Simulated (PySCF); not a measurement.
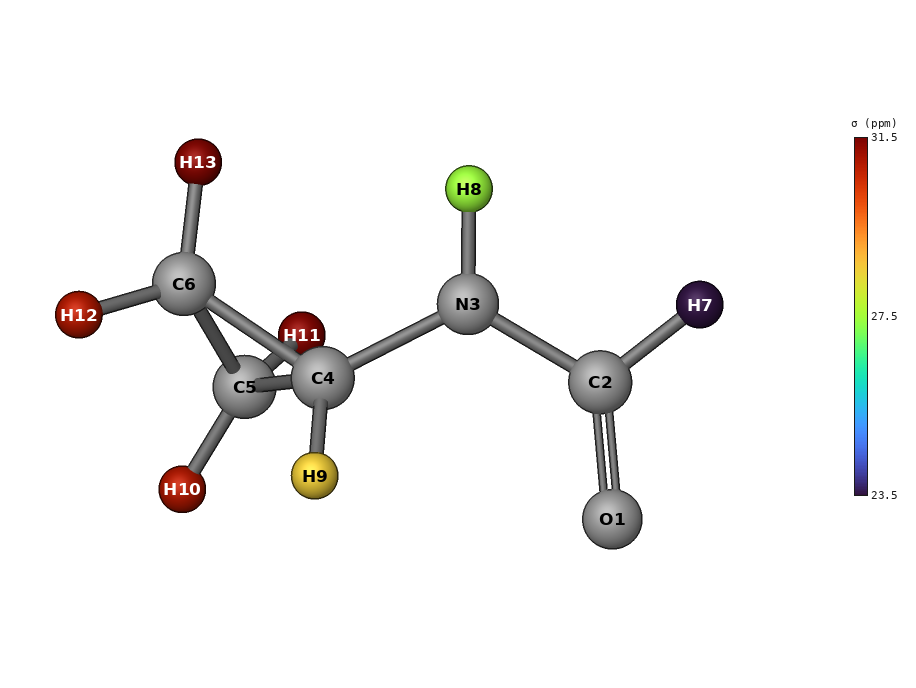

Atoms are coloured by their isotropic NMR shieldings (H only, the others grey). Geometry: an image of a reaction path computed with GFN2-xTB, not a minimum. Method: GIAO PBE0/pcSseg-1 NMR shielding, non-relativistic, gas phase (PySCF 2.14.0).

Question: Which H atom is the most shielded (lowest chemical shift)?

Answer: H11, H13 (31.40 ppm).

Question: Which H atom is the least shielded (highest chemical shift)?

Answer: H7 (23.55 ppm).

Question: How wide is the range of H shifts?

Answer: 7.85 ppm.

Give the isotropic NMR shieldings of the H atoms atom by atom.

```csv
atom,σ (ppm)
H7,23.55
H8,27.45
H9,28.55
H10,30.95
H11,31.40
H12,30.91
H13,31.40
```

The PBE0/pcSseg-1 NMR shielding run behind this (13 atoms in its input) took 18 s on one thread of Arm Neoverse N1, with a peak memory of 0.67 GiB. The host was shared, so the time is rough.
